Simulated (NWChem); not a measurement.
# SnNH3F: property calculation (part 1 of 2)

The run: property calculation of SnNH3F, multiplicity 2, SMILES [NH2][SnH][F]. Method and program: wB97X/def2-SVP, UKS, core potentials def2-SVP (NWChem 7.3.0).

The geometry comes from this level: PBE0-D4/def2-TZVP.

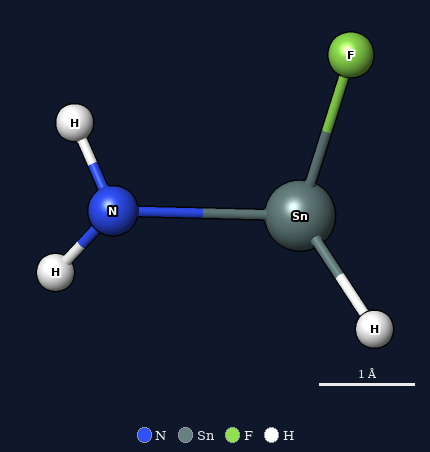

Figure 1. The structure (ball-and-stick view, seen at a tilt). Sticks mark near contacts. Bond lengths as drawn: F–Sn 1.94 Å, H–N 1.01 Å, H–Sn 1.75 Å and N–Sn 2.03 Å.

### Key numbers

| quantity | value |
| --- | --- |
| outcome | converged |
| total energy | −370.563719 hartree |
| basis functions | 69 |
| ⟨S²⟩ | 0.759 |
| dipole moment | 3.32 D |
| hardware | 1 thread of AMD EPYC (Zen 3), 16 GiB of memory available, shared host |
| wall time | 36 s |
| peak memory | 0.12 GiB |

### Input
```
start nw
title "FH3NSn properties"
memory stack 880 mb heap 220 mb global 1100 mb

geometry noautosym nocenter noautoz
 load format xyz nw.xyz
end

basis spherical bse
 * library def2-SVP
end

ecp bse
 Sn library def2-SVP
end

dft
 xc wb97x
 mult 2
 grid fine
 convergence energy 1e-08
 maxiter 100
 mulliken
 noprint "final vectors analysis"
end

property
 dipole
 quadrupole
 mulliken
end

task dft property
```

### File nw.xyz
```
6
FH3NSn properties
N     -0.572300     0.218600    -0.844500
Sn     0.196000    -0.531800     0.883000
F      2.076100    -0.368700     0.452600
H     -0.046400    -0.061900    -1.664800
H     -1.552900     0.032100    -1.016500
H     -0.058500     0.647800     2.143900
```

Launch command:
```bash
nwchem nw.nw > nw.out
```

### What the program printed
```
Northwest Computational Chemistry Package (NWChem) 7.3.0
             --------------------------------------------------------

           Job information
           ---------------

    nwchem branch   = 7.3.0
    use scalapack   = T
    input           = nw.nw
    prefix          = nw.
    data base       = ./nw.db
    status          = startup
    nproc           =        1

           Memory information
           ------------------

    heap     =     28835834 doubles =      220.0 Mbytes
    stack    =    115343359 doubles =      880.0 Mbytes
    global   =    144179200 doubles =     1100.0 Mbytes (distinct from heap & stack)
    total    =    288358393 doubles =     2200.0 Mbytes
    verify   = yes
    hardfail = no

           Directory information
           ---------------------

  0 permanent = .
  0 scratch   = .

                                NWChem Input Module
                                -------------------

                                 FH3NSn properties
                                 -----------------

 Scaling coordinates for geometry "geometry" by  1.889725989
 (inverse scale =  0.529177249)

                             Geometry "geometry" -> ""
                             -------------------------

 Output coordinates in angstroms (scale by  1.889725989 to convert to a.u.)

  No.       Tag          Charge          X              Y              Z
 ---- ---------------- ---------- -------------- -------------- --------------
    1 N                    7.0000    -0.57230000     0.21860000    -0.84450000
    2 Sn                  50.0000     0.19600000    -0.53180000     0.88300000
    3 F                    9.0000     2.07610000    -0.36870000     0.45260000
    4 H                    1.0000    -0.04640000    -0.06190000    -1.66480000
    5 H                    1.0000    -1.55290000     0.03210000    -1.01650000
    6 H                    1.0000    -0.05850000     0.64780000     2.14390000

      Atomic Mass
      -----------

      N                 14.003070
      Sn               117.901800
      F                 18.998400
      H                  1.007825

 Effective nuclear repulsion energy (a.u.)     274.0612657672

            Nuclear Dipole moment (a.u.)
            ----------------------------
        X                 Y               Z
 ---------------- ---------------- ----------------
    43.1254367854   -52.4589824156    78.9423583099

            XYZ format geometry
            -------------------
     6
 geometry
 N                    -0.57230000     0.21860000    -0.84450000
 Sn                    0.19600000    -0.53180000     0.88300000
 F                     2.07610000    -0.36870000     0.45260000
 H                    -0.04640000    -0.06190000    -1.66480000
 H                    -1.55290000     0.03210000    -1.01650000
 H                    -0.05850000     0.64780000     2.14390000

 ==============================================================================
                                internuclear distances
 ------------------------------------------------------------------------------
       center one      |      center two      | atomic units |  angstroms
 ------------------------------------------------------------------------------
    2 Sn               |   1 N                |     3.84393  |     2.03412
    3 F                |   2 Sn               |     3.65779  |     1.93562
    4 H                |   1 N                |     1.91613  |     1.01397
    5 H                |   1 N                |     1.91408  |     1.01289
    6 H                |   2 Sn               |     3.29815  |     1.74531
 ------------------------------------------------------------------------------
                         number of included internuclear distances:          5
 ==============================================================================

 ==============================================================================
                                 internuclear angles
 ------------------------------------------------------------------------------
        center 1       |       center 2       |       center 3       |  degrees
 ------------------------------------------------------------------------------
    2 Sn               |   1 N                |   4 H                |   112.90
    2 Sn               |   1 N                |   5 H                |   116.23
    4 H                |   1 N                |   5 H                |   108.29
    1 N                |   2 Sn               |   3 F                |    98.45
    1 N                |   2 Sn               |   6 H                |   108.01
    3 F                |   2 Sn               |   6 H                |   104.20
 ------------------------------------------------------------------------------
                            number of included internuclear angles:          6
 ==============================================================================

 Summary of "ao basis" -> "" (spherical)
 ------------------------------------------------------------------------------
       Tag                 Description            Shells   Functions and Types
 ---------------- ------------------------------  ------  ---------------------
 *                          def2-SVP                  on all atoms

                 ECP       "ecp basis" -> "" (cartesian)
                -----
  [basis functions not shown]

                              NWChem Property Module
                              ----------------------

                                 FH3NSn properties

  itol2e modified to match energy
  convergence criterion.

                                 NWChem DFT Module
                                 -----------------

                                 FH3NSn properties

                      Basis "ao basis" -> "ao basis" (spherical)
                      -----
  [basis functions not shown]

 Summary of "ao basis" -> "ao basis" (spherical)
 ------------------------------------------------------------------------------
       Tag                 Description            Shells   Functions and Types
 ---------------- ------------------------------  ------  ---------------------
 N                          def2-SVP                 6       14   3s2p1d
 Sn                         def2-SVP                10       26   4s4p2d
 F                          def2-SVP                 6       14   3s2p1d
 H                          def2-SVP                 3        5   2s1p

 Summary of "ao basis" -> "ao basis" (spherical)
 ------------------------------------------------------------------------------
       Tag                 Description            Shells   Functions and Types
 ---------------- ------------------------------  ------  ---------------------
 N                          def2-SVP                 6       14   3s2p1d
 Sn                         def2-SVP                10       26   4s4p2d
 F                          def2-SVP                 6       14   3s2p1d
 H                          def2-SVP                 3        5   2s1p

  int_init: cando_txs set to always be  F
  Caching 1-el integrals

            General Information
            -------------------
          SCF calculation type: DFT
          Wavefunction type:  spin polarized.
          No. of atoms     :     6
          No. of electrons :    41
           Alpha electrons :    21
            Beta electrons :    20
          Charge           :     0
          Spin multiplicity:     2
          Use of symmetry is: off; symmetry adaption is: off
          Maximum number of iterations: 100
          This is a Direct SCF calculation.
          AO basis - number of functions:    69
                     number of shells:    31
          Convergence on energy requested:  1.00D-08
          Convergence on density requested:  1.00D-05
          Convergence on gradient requested:  5.00D-04

              XC Information
              --------------
                       wb97x  Method XC Functional
                     Hartree-Fock (Exact) Exchange  1.000
                         wb97x Exchange Functional  1.000
                      wb97x Correlation Functional  1.000

           Range-Separation Parameters
           ---------------------------
           Alpha           :  0.16
           Beta            :  0.84
           Gamma           :  0.30
           Short-Range HF  :     F

             Grid Information
             ----------------
          Grid used for XC integration:  fine
          Radial quadrature: Mura-Knowles
          Angular quadrature: Lebedev.
          Tag              B.-S. Rad. Rad. Pts. Rad. Cut. Ang. Pts.
          ---              ---------- --------- --------- ---------
          N                   0.65       70           9.0       590
          Sn                  1.45      141           9.0       974
          F                   0.50       70          11.0       590
          H                   0.35       60          11.0       590
          Grid pruning is: on
          Number of quadrature shells:   461
          Spatial weights used:  Erf1

          Convergence Information
          -----------------------
          Convergence aids based upon iterative change in
          total energy or number of iterations.
          Levelshifting, if invoked, occurs when the
          HOMO/LUMO gap drops below (HL_TOL):  1.00D-02
          DIIS, if invoked, will attempt to extrapolate
          using up to (NFOCK): 10 stored Fock matrices.

                    Damping( 0%)  Levelshifting(0.5)       DIIS
                  --------------- ------------------- ---------------
          dE  on:    start            ASAP                start
          dE off:    2 iters        100 iters           100 iters

      Screening Tolerance Information
      -------------------------------
          Density screening/tol_rho:  1.00D-11
          AO Gaussian exp screening on grid/accAOfunc:  18
          CD Gaussian exp screening on grid/accCDfunc:  20
          XC Gaussian exp screening on grid/accXCfunc:  20
          Schwarz screening/accCoul:  1.00D-09

      Superposition of Atomic Density Guess
      -------------------------------------

 Sum of atomic energies:        -404.13027299

      Non-variational initial energy
      ------------------------------

 Total energy =    -368.750175
 1-e energy   =    -857.809632
 2-e energy   =     354.672029
 HOMO         =      -0.165825
 LUMO         =       0.034847

   Time after variat. SCF:      0.4

     ---------------------------------------------
      Total Density - Mulliken Population Analysis
     ---------------------------------------------

    Atom       Charge   Shell Charges
 -----------   ------   -------------------------------------------------------
    1 N    7     7.84   1.99  1.05  0.50  2.53  1.77  0.01
    2 Sn  22    20.79   0.42  1.60  0.98  0.49  2.73  3.26  0.75  0.44  9.77  0.33
    3 F    9     9.74   1.99  1.15  0.81  3.56  2.22  0.00
    4 H    1     0.77   0.60  0.13  0.05
    5 H    1     0.77   0.60  0.13  0.05
    6 H    1     1.09   0.62  0.46  0.01

     --------------------------------------------
      Spin Density - Mulliken Population Analysis
     --------------------------------------------

    Atom       Charge   Shell Charges
 -----------   ------   -------------------------------------------------------
    1 N    7     0.14   0.00  0.00 -0.00  0.09  0.05  0.00
    2 Sn  22     0.64   0.01 -0.00  0.12  0.17  0.01 -0.01  0.17  0.16  0.00  0.00
    3 F    9     0.02   0.00  0.00 -0.00  0.02  0.00  0.00
    4 H    1     0.00  -0.00  0.00  0.00
    5 H    1     0.00   0.00  0.00  0.00
    6 H    1     0.19   0.10  0.10 -0.00
   Time prior to 1st pass:      0.4

 Grid_pts file          = ./nw.gridpts.0
 Record size in doubles =  12289        No. of grid_pts per rec  =   3070
 Max. records in memory =    162        Max. recs in file   = *********
```
